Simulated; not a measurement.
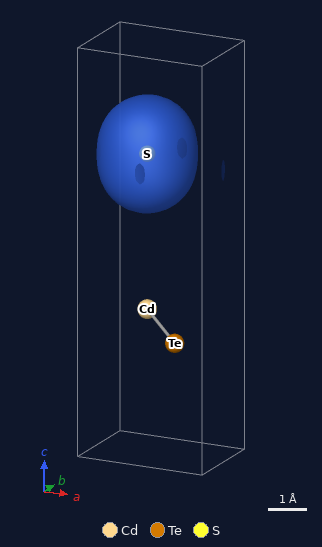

*CdTeS (slab). Isosurfaces of the spin density (up minus down) at +0.03 (blue) and −0.03 e/Å³ (red), seen slightly off an axis. Sticks mark near contacts.*

A point of a scan over the structure, not its minimum; PAW files of the earlier set (soft_1); spin-polarised.

The calculation used an electronic-structure code, DFT PBE+D3(BJ), scalar-relativistic, plane waves, PAW.

In a PAW calculation such maps are meaningful between the atoms, not at the nuclei.

> Where is the spin, and how is it ordered?

The spin density sits on S: +1.9 μB in one cell of 3 atoms: a single local moment. The cell of the calculation (3 atoms) carries 2.0 μB of net spin moment.

Cost: the PBE+D3(BJ) single point behind this (3 atoms in its input) took 25 s of wall time on one thread of Arm Neoverse V2, with a peak memory of 0.5 GiB. The host was shared, so the time is rough. The program was a development build.
